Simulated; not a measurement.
**O: geometry relaxation (part 1 of 2)**

- system: O (I4₁/amd, 2 atoms in the cell)
- method: DFT, PBE, PAW with the program's default frozen-core files, scalar-relativistic, no spin polarisation

The structure was built on a prototype by a generator; it need not be a known phase. Its volume is 0.62 times that of the source entry. It belongs to a series of runs on one base structure; here: beta_tin relaxed under pressure, PAW files. Figures and captions count atoms from 1; the log counts them from 0 in places.

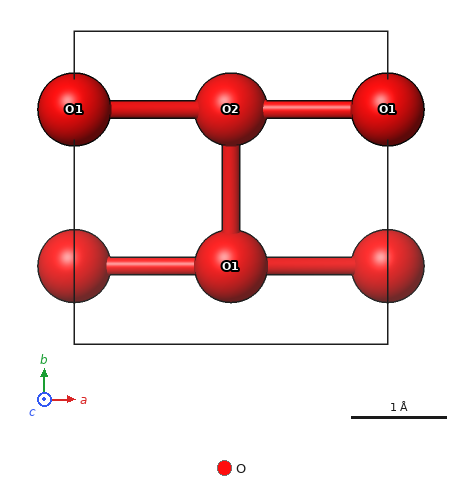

Fig. 1: The structure as given in the input (ball-and-stick view of the cell 2 times as large as that of the calculation, set on its symmetry axes, along the c axis; atoms are numbered from 1 in the order of the input). Near neighbours in the crystal (not all of them lie inside the picture): O has 6 O at 1.71 to 1.81 Å.

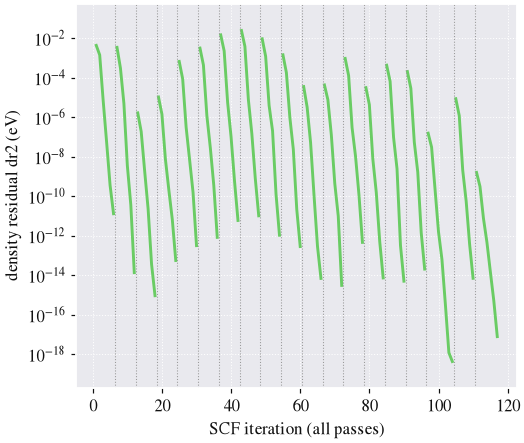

Fig. 2: Convergence of the self-consistent field: density residual dr2 against the SCF iteration. The dotted lines part the SCF passes of the relaxation: geometry steps, rejected trials and re-solves on a re-selected basis. The 19 passes take 6 to 8 iterations each, 117 in all.

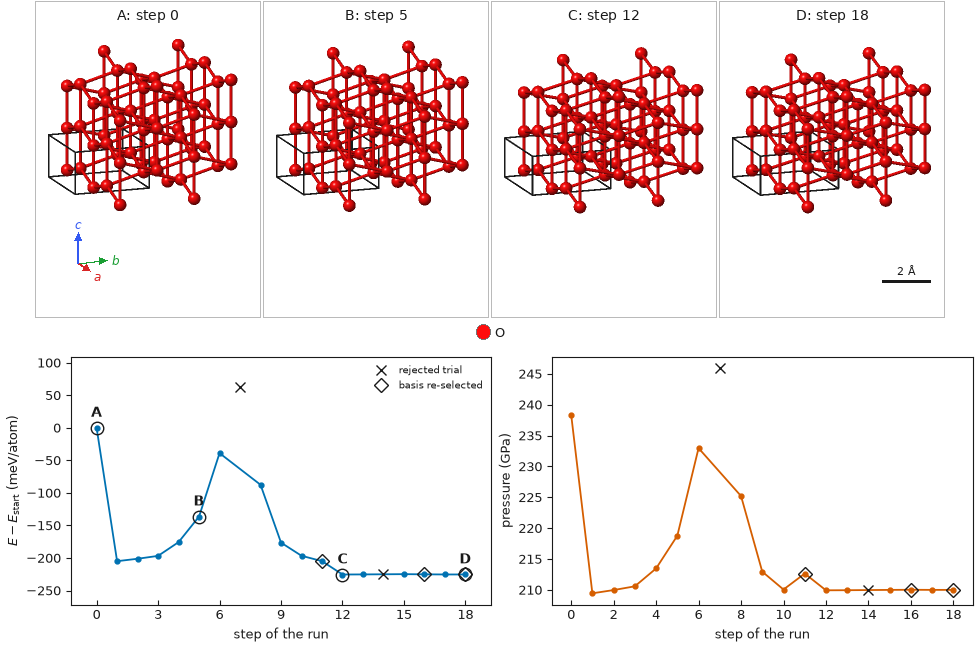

Fig. 3: Frames of the relaxation (ball-and-stick view of the cell 2 times as large as that of the calculation, set on its symmetry axes, repeated 2 × 2 × 3, seen slightly off an axis) above the curves, on which the letters mark them (the first geometry is step 0 here and step 1 in the log).

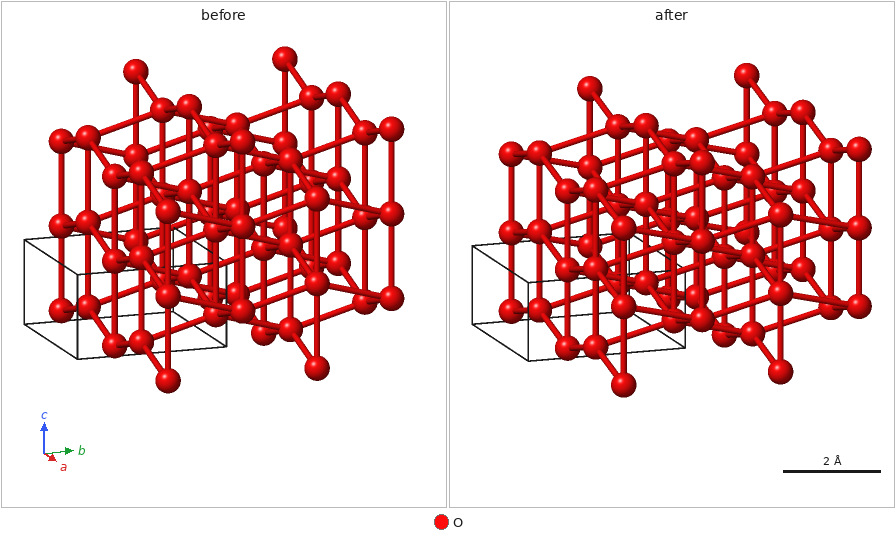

Fig. 4: Before (left) and after (right) the relaxation, at one scale (ball-and-stick view of the cell 2 times as large as that of the calculation, set on its symmetry axes, repeated 2 × 2 × 3, seen slightly off an axis). The atoms keep their places relative to the cell (all moves are under 0.005 Å). Cell: a = b 3.297 → 3.471 Å (+5.3 %), c 1.813 → 1.682 Å (−7.2 %). Volume +2.9 %. Among the contacts that change: O1–O1 1.813 → 1.682 Å, O1–O2 1.709 → 1.786 Å. Among the angles that change: O2–O1–O2 149.2° → 152.8°. The space group stays I4_1/amd (No. 141). After 15 geometry steps the energy has fallen by 225 meV per atom. All forces vanish by symmetry, so only the cell relaxes. The pressure goes from 238.41 to 210.00 GPa. The line search rejected the trial steps at points 7, 14 (counted from 0) and went back. 2 further SCFs at an unchanged geometry re-selected the plane-wave basis for the new cell. The energy change given includes the shifts at the re-selections in mid-walk, which come without any move. A last SCF at the same geometry on a re-selected plane-wave basis shifts the energy by next to nothing (0.0 meV per atom). (Atoms are counted from 1 in the order of the input.)

The input and output of the run follow.

**Input**
```yaml
crystal:
  lattice:
    - [-1.6482558325, 1.6482558325, 0.9065407079]
    - [1.6482558325, -1.6482558325, 0.9065407079]
    - [1.6482558325, 1.6482558325, -0.9065407079]
  atoms:
    - { symbol: O, position: [-0.375, -0.125, -0.25] }
    - { symbol: O, position: [0.375, 0.125, 0.25] }
kpoints:
  mp_grid: { grid: [21, 21, 21] }
scf:
  occupations: { method: fermi_dirac, width: 0.05 }
hamiltonian:
  xc: pbe
  pseudopotentials: { kind: paw }
output:
  forces: true
  stress: true
  eigenvalues: true
relax:
  f_tol: 0.005
  max_steps: 40
  cell: { p_target: 210.0, stress_tol: 0.105 }
```

Launch command:
```bash
dft run input.yaml --threads 1 --pin off --max-ram 3584MiB --backend cpu --events-out ev --progress --plain --runs-dir out
```

**Log**
```
Engine: dft, x86_64-unknown-linux-gnu
Pseudopotentials: kind: paw
Pseudopotential: O, paw, valence charge 6, recommended cutoff 420 eV (normal), O.paw
Functional definition: PBE
  parameter kappa = 0.804
  parameter beta = 0.06672455060314922
  exchange = pbe_x(kappa = kappa, mu = beta*pi^2/3)
  correlation = pbe_c(beta = beta)
Crystal: 2 atoms, lattice volume = 9.851 Å³
Basis set: ecut = 420 eV, 183 PW (Γ), exchange–correlation on 36×36×36 points (8 copies of the dense FFT grid, shifted against one another)
Bands: 10, of which v1, the nominal top of the filled ones, is band 6 counted from 1 (5 counted from 0)
Symmetry: 16 space group operations
Space group: I41/amd (ITA 141), of the structure as read, at distance tolerance 2.1e-5 Å
k-points: 726 of 9261
Non-local potential: O, projectors of the file, l = 0: 2, l = 1: 2, l = 2: 1
PAW form: soft (Blöchl's): semilocal exchange-correlation on the pseudo side does not see the compensation charge
PAW one-centre angular grid: O, 110 points (default); XC on 64 Gauss nodes
Initial density: superposition of atomic densities (neutral atoms: chi_scale 0, normalization atom), corrected by the library's trained network
Initial wavefunctions: pseudopotential atomic-orbital guess
Functional: x = pbe(κ = 0.804, μ = 0.2195149727645171), c = pbe(β = 0.06672455060314922)
SCF iter   1: F=—  HF=-1122.601637 eV  |F-HF|=—  |Δ(HF+E_count)|=         —  Δρ=1.12e-2  dr2=4.34e-3  ethr=1.77e-3  ⟨swp⟩=4.3  Hψ=39179  notcnv=0
preconditioner: auto → none  [metal: Δε(μ)=0.003 eV  Ē_g=23.056 eV  σ=0.050 eV  W_gap=0.02  n_scr=4 (ndim 8)  ℏωp=41.0 eV  f_vac=0.000  D(μ)=0.83/eV (n_scr^D=8)  sad-step TF]
SCF iter   2: F=—  HF=-1122.601356 eV  |F-HF|=—  |Δ(HF+E_count)|=   2.81e-4  Δρ=6.04e-3  dr2=1.42e-3  ethr=3.62e-5  ⟨swp⟩=1.0  Hψ=13068  notcnv=0
SCF iter   3: F=—  HF=-1122.601348 eV  |F-HF|=—  |Δ(HF+E_count)|=   8.00e-6  Δρ=6.52e-4  dr2=7.10e-6  ethr=1.19e-5  ⟨swp⟩=2.0  Hψ=11288  notcnv=0  defer=3
SCF iter   4: F=—  HF=-1122.601340 eV  |F-HF|=—  |Δ(HF+E_count)|=   8.84e-6  Δρ=3.26e-5  dr2=5.43e-8  ethr=5.92e-8  ⟨swp⟩=2.1  Hψ=11092  notcnv=0  defer=4
iter 5 did not close the SCF: its close was put off for the readings that it lacked (scf_convergence_deferred on its scf_iter line)
SCF iter   5: F=-1122.601340 eV  HF=-1122.601340 eV  |F-HF|=1.16e-10  |Δ(HF+E_count)|=   3.82e-9  Δρ=3.37e-6  dr2=3.60e-10  ethr=4.53e-10  ⟨swp⟩=2.1  Hψ=11181  notcnv=0  defer=4
SCF iter   6: F=-1122.601340 eV  HF=-1122.601340 eV  |F-HF|=7.73e-12  |Δ(HF+E_count)|=  1.48e-10  Δρ=5.01e-7  dr2=1.30e-11  ethr=3.00e-12  ⟨swp⟩=1.2  Hψ=21669  notcnv=0
SCF 1 converged in 6 iterations: F = -1122.601340 eV  dr2 = 1.30e-11
  greatest PAW one-centre occupation: 0.926 electrons in one spin orbital (limit 2), on the O atom at site 1 (counted from 0), in its partial waves of l = 0
relax step   1: F+E_penalty+E_count = -1122.60133960 eV  Δ(F+E_penalty+E_count) = +0.000e0 eV  max|allowed force component| = 4.163e-17 eV/Å  Δτ_max = 0.0000 Å  P = +238.409 GPa  Ω = 9.851 Å³  (6 SCF iters, dr2 threshold 1.00e-7 eV, accepted)
Crystal: 2 atoms, lattice volume = 10.148 Å³
Basis set: ecut = 420 eV, 191 PW (Γ), exchange–correlation on 36×36×36 points (8 copies of the dense FFT grid, shifted against one another)
Initial density: handed on by an earlier stage of this run
Initial wavefunctions: those handed on with the density
iter 1 solved again at ethr=2.95e-5 eV; its pass at ethr=3.10e-3 eV (dr2=3.54e-3 eV) is discarded
SCF iter   1: F=—  HF=-1123.012391 eV  |F-HF|=—  |Δ(HF+E_count)|=         —  Δρ=8.11e-3  dr2=3.45e-3  ethr=2.95e-5  ⟨swp⟩=1.0  Hψ=51882  notcnv=0
preconditioner: auto → none  [metal: Δε(μ)=0.003 eV  Ē_g=22.707 eV  σ=0.050 eV  W_gap=0.02  n_scr=4 (ndim 8)  ℏωp=40.4 eV  f_vac=0.000  D(μ)=0.85/eV (n_scr^D=8)]
SCF iter   2: F=—  HF=-1123.011181 eV  |F-HF|=—  |Δ(HF+E_count)|=   1.21e-3  Δρ=2.29e-3  dr2=3.05e-4  ethr=2.88e-5  ⟨swp⟩=2.9  Hψ=12843  notcnv=0
SCF iter   3: F=—  HF=-1123.011137 eV  |F-HF|=—  |Δ(HF+E_count)|=   4.42e-5  Δρ=3.81e-4  dr2=4.94e-6  ethr=2.54e-6  ⟨swp⟩=2.5  Hψ=11093  notcnv=0
SCF iter   4: F=—  HF=-1123.011133 eV  |F-HF|=—  |Δ(HF+E_count)|=   3.99e-6  Δρ=1.17e-5  dr2=3.46e-9  ethr=4.11e-8  ⟨swp⟩=2.7  Hψ=11572  notcnv=0
iter 5 did not close the SCF: its close was put off for the readings that it lacked (scf_convergence_deferred on its scf_iter line)
SCF iter   5: F=-1123.011133 eV  HF=-1123.011133 eV  |F-HF|=8.80e-11  |Δ(HF+E_count)|=   6.83e-9  Δρ=1.38e-6  dr2=3.58e-11  ethr=2.89e-11  ⟨swp⟩=2.1  Hψ=11332  notcnv=0
SCF iter   6: F=-1123.011133 eV  HF=-1123.011133 eV  |F-HF|=4.55e-13  |Δ(HF+E_count)|=  9.62e-11  Δρ=2.42e-8  dr2=1.35e-14  ethr=1.00e-12  ⟨swp⟩=1.0  Hψ=21315  notcnv=0
SCF 2 converged in 6 iterations: F = -1123.011133 eV  dr2 = 1.35e-14
[... from here on the iterations of each SCF are left out, up to the last one ...]
relax step   2: F+E_penalty+E_count = -1123.01113290 eV  Δ(F+E_penalty+E_count) = -4.098e-1 eV  max|allowed force component| = 1.388e-17 eV/Å  Δτ_max = 0.0000 Å  P = +209.448 GPa  Ω = 10.148 Å³  energy of the carried Pulay correction = -3.894e-3 eV  (6 SCF iters, dr2 threshold 2.00e-7 eV, accepted)
Crystal: 2 atoms, lattice volume = 10.142 Å³
preconditioner: auto → none  [metal: Δε(μ)=0.004 eV  Ē_g=22.712 eV  σ=0.050 eV  W_gap=0.02  n_scr=4 (ndim 8)  ℏωp=40.4 eV  f_vac=0.000  D(μ)=0.85/eV (n_scr^D=8)]
SCF 3 converged in 6 iterations: F = -1123.003681 eV  dr2 = 9.17e-16
relax step   3: F+E_penalty+E_count = -1123.00368097 eV  Δ(F+E_penalty+E_count) = +7.452e-3 eV  max|allowed force component| = 5.551e-17 eV/Å  Δτ_max = 0.0000 Å  P = +209.973 GPa  Ω = 10.142 Å³  energy of the carried Pulay correction = -3.820e-3 eV  (6 SCF iters, dr2 threshold 2.00e-7 eV, accepted)
Crystal: 2 atoms, lattice volume = 10.135 Å³
preconditioner: auto → none  [metal: Δε(μ)=0.008 eV  Ē_g=22.716 eV  σ=0.050 eV  W_gap=0.04  n_scr=4 (ndim 8)  ℏωp=40.4 eV  f_vac=0.000  D(μ)=0.87/eV (n_scr^D=16)]
SCF 4 converged in 6 iterations: F = -1122.994853 eV  dr2 = 5.55e-14
relax step   4: F+E_penalty+E_count = -1122.99485252 eV  Δ(F+E_penalty+E_count) = +8.828e-3 eV  max|allowed force component| = 1.388e-17 eV/Å  Δτ_max = 0.0000 Å  P = +210.581 GPa  Ω = 10.135 Å³  energy of the carried Pulay correction = -3.731e-3 eV  (6 SCF iters, dr2 threshold 2.00e-7 eV, accepted)
Crystal: 2 atoms, lattice volume = 10.102 Å³
preconditioner: auto → none  [metal: Δε(μ)=0.001 eV  Ē_g=22.723 eV  σ=0.050 eV  W_gap=0.01  n_scr=4 (ndim 8)  ℏωp=40.5 eV  f_vac=0.000  D(μ)=1.01/eV (n_scr^D=16)]
SCF 5 converged in 6 iterations: F = -1122.952639 eV  dr2 = 3.15e-13
relax step   5: F+E_penalty+E_count = -1122.95263897 eV  Δ(F+E_penalty+E_count) = +4.221e-2 eV  max|allowed force component| = 2.776e-17 eV/Å  Δτ_max = 0.0000 Å  P = +213.472 GPa  Ω = 10.102 Å³  energy of the carried Pulay correction = -3.303e-3 eV  (6 SCF iters, dr2 threshold 2.00e-7 eV, accepted)
Crystal: 2 atoms, lattice volume = 10.039 Å³
preconditioner: auto → none  [metal: Δε(μ)=0.008 eV  Ē_g=22.770 eV  σ=0.050 eV  W_gap=0.04  n_scr=4 (ndim 8)  ℏωp=40.6 eV  f_vac=0.000  D(μ)=1.01/eV (n_scr^D=16)]
SCF 6 converged in 6 iterations: F = -1122.873992 eV  dr2 = 8.26e-13
relax step   6: F+E_penalty+E_count = -1122.87399155 eV  Δ(F+E_penalty+E_count) = +7.865e-2 eV  max|allowed force component| = 2.776e-17 eV/Å  Δτ_max = 0.0000 Å  P = +218.777 GPa  Ω = 10.039 Å³  energy of the carried Pulay correction = -2.473e-3 eV  (6 SCF iters, dr2 threshold 2.00e-7 eV, accepted)
Crystal: 2 atoms, lattice volume = 9.878 Å³
Basis set: ecut = 420 eV, 187 PW (Γ), exchange–correlation on 36×36×36 points (8 copies of the dense FFT grid, shifted against one another)
preconditioner: auto → none  [metal: Δε(μ)=0.016 eV  Ē_g=22.884 eV  σ=0.050 eV  W_gap=0.08  n_scr=4 (ndim 8)  ℏωp=40.9 eV  f_vac=0.000  D(μ)=0.77/eV (n_scr^D=8)]
SCF 7 converged in 6 iterations: F = -1122.679143 eV  dr2 = 5.92e-12
relax step   7: F+E_penalty+E_count = -1122.67914342 eV  Δ(F+E_penalty+E_count) = +1.948e-1 eV  max|allowed force component| = 1.388e-17 eV/Å  Δτ_max = 0.0000 Å  P = +232.963 GPa  Ω = 9.878 Å³  energy of the carried Pulay correction = -3.500e-4 eV  (6 SCF iters, dr2 threshold 2.00e-7 eV, accepted)
Crystal: 2 atoms, lattice volume = 9.736 Å³
Basis set: ecut = 420 eV, 179 PW (Γ), exchange–correlation on 36×36×36 points (8 copies of the dense FFT grid, shifted against one another)
preconditioner: auto → none  [metal: Δε(μ)=0.007 eV  Ē_g=23.056 eV  σ=0.050 eV  W_gap=0.04  n_scr=4 (ndim 8)  ℏωp=41.2 eV  f_vac=0.000  D(μ)=0.87/eV (n_scr^D=8)]
SCF 8 converged in 6 iterations: F = -1122.474572 eV  dr2 = 1.02e-11
relax step   8: F+E_penalty+E_count = -1122.47457202 eV  Δ(F+E_penalty+E_count) = +2.046e-1 eV  max|allowed force component| = 1.388e-17 eV/Å  Δτ_max = 0.0000 Å  P = +245.980 GPa  Ω = 9.736 Å³  energy of the carried Pulay correction = +1.550e-3 eV  (6 SCF iters, dr2 threshold 2.00e-7 eV, rejected (line search))
Crystal: 2 atoms, lattice volume = 9.943 Å³
Basis set: ecut = 420 eV, 203 PW (Γ), exchange–correlation on 36×36×36 points (8 copies of the dense FFT grid, shifted against one another)
preconditioner: auto → none  [metal: Δε(μ)=0.013 eV  Ē_g=22.799 eV  σ=0.050 eV  W_gap=0.07  n_scr=4 (ndim 8)  ℏωp=40.8 eV  f_vac=0.000  D(μ)=0.85/eV (n_scr^D=8)]
SCF 9 converged in 6 iterations: F = -1122.776346 eV  dr2 = 1.06e-12
relax step   9: F+E_penalty+E_count = -1122.77634580 eV  Δ(F+E_penalty+E_count) = -9.720e-2 eV  max|allowed force component| = 0.000e0 eV/Å  Δτ_max = 0.0000 Å  P = +225.204 GPa  Ω = 9.943 Å³  energy of the carried Pulay correction = -1.205e-3 eV  (6 SCF iters, accepted)
Crystal: 2 atoms, lattice volume = 10.072 Å³
preconditioner: auto → none  [metal: Δε(μ)=0.000 eV  Ē_g=22.637 eV  σ=0.050 eV  W_gap=0.00  n_scr=4 (ndim 8)  ℏωp=40.5 eV  f_vac=0.000  D(μ)=0.76/eV (n_scr^D=8)]
SCF 10 converged in 6 iterations: F = -1122.954112 eV  dr2 = 2.83e-13
relax step  10: F+E_penalty+E_count = -1122.95411221 eV  Δ(F+E_penalty+E_count) = -1.778e-1 eV  max|allowed force component| = 1.388e-17 eV/Å  Δτ_max = 0.0000 Å  P = +212.954 GPa  Ω = 10.072 Å³  energy of the carried Pulay correction = -2.908e-3 eV  (6 SCF iters, dr2 threshold 2.00e-7 eV, accepted)
Crystal: 2 atoms, lattice volume = 10.103 Å³
preconditioner: auto → none  [metal: Δε(μ)=0.003 eV  Ē_g=22.601 eV  σ=0.050 eV  W_gap=0.02  n_scr=4 (ndim 8)  ℏωp=40.5 eV  f_vac=0.000  D(μ)=0.76/eV (n_scr^D=8)]
SCF 11 converged in 6 iterations: F = -1122.994523 eV  dr2 = 6.89e-15
relax step  11: F+E_penalty+E_count = -1122.99452344 eV  Δ(F+E_penalty+E_count) = -4.041e-2 eV  max|allowed force component| = 1.388e-17 eV/Å  Δτ_max = 0.0000 Å  P = +210.062 GPa  Ω = 10.103 Å³  energy of the carried Pulay correction = -3.311e-3 eV  (6 SCF iters, dr2 threshold 2.00e-7 eV, accepted)
Initial wavefunctions: pseudopotential atomic-orbital guess (no wavefunctions were taken with the density)
preconditioner: auto → none  [metal: Δε(μ)=0.005 eV  Ē_g=22.601 eV  σ=0.050 eV  W_gap=0.03  n_scr=4 (ndim 8)  ℏωp=40.5 eV  f_vac=0.000  D(μ)=0.76/eV (n_scr^D=8)]
SCF 12 converged in 6 iterations: F = -1123.010991 eV  dr2 = 3.05e-15
```

Time and hardware: the run behind this (2 atoms in its input) took 73 s of wall time on one thread of Intel Xeon Platinum 8488C (Sapphire Rapids), with a peak memory of 0.43 GiB. The host was shared with other jobs. The program was a development build.
